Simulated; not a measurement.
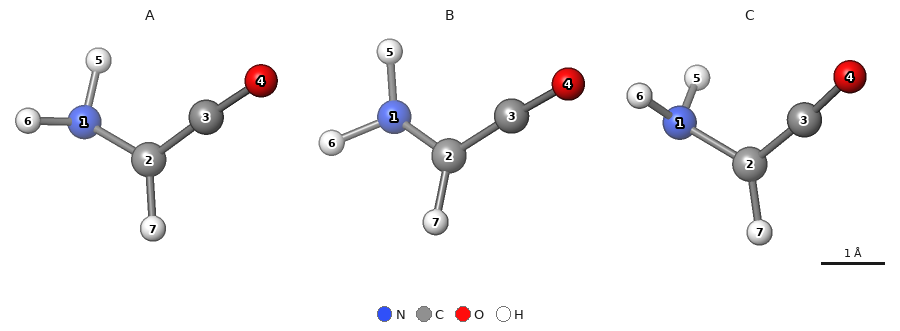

3 geometries from one relaxation of C$_{2}$H$_{3}$NO, in shuffled order. Style: ball-and-stick. Shown from a free direction.

The run was meant to prepare an end point of a later path (inversion) calculation, from a guessed geometry; whether the relaxed structure still is that end point isn't judged here.

Method: RKS PBE-D4/def2-SVP. (no spin polarisation; force threshold 0.015 eV/Å; at most 40 steps)

**Order the frames from highest to lowest energy.**

B, A, C. They are steps 0, 5, 19, at +68.9 kJ/mol, +3.45 kJ/mol relative to the last. H6 moves most after the best rigid fit: 1.08 Å. By element the largest moves are H 1.08 Å, O 0.36 Å, N 0.26 Å, C 0.19 Å. Among the contacts that change: N1–C2 1.311 → 1.436 Å, N1–H6 1.079 → 1.026 Å, C2–C3 1.294 → 1.336 Å, N1–H5 1.047 → 1.026 Å. Bond angles that change, for instance: C2–N1–H5 117.9° → 113.2°, N1–C2–H7 117.0° → 121.0°, C2–N1–H6 115.9° → 113.2°. Among other motions, groups turn about N1–C2 by about 90°. The energy falls by 68.9 kJ/mol in 14 accepted moves (19 points after the start). The largest force component goes from 5.3 to 0.0053 eV/Å. The line search rejected the trial steps at points 7, 10, 13, 15, 18 of the run, counted from 0.

Cost: the PBE-D4/def2-SVP relaxation behind this (7 atoms in its input) took 19 s (wall time) on one thread (processor not recorded). Launch command: `dft run input.yaml --threads 1 --pin off --max-ram 2048MiB --backend cpu --events-out ev --progress --plain --runs-dir out`. The program was a development build.
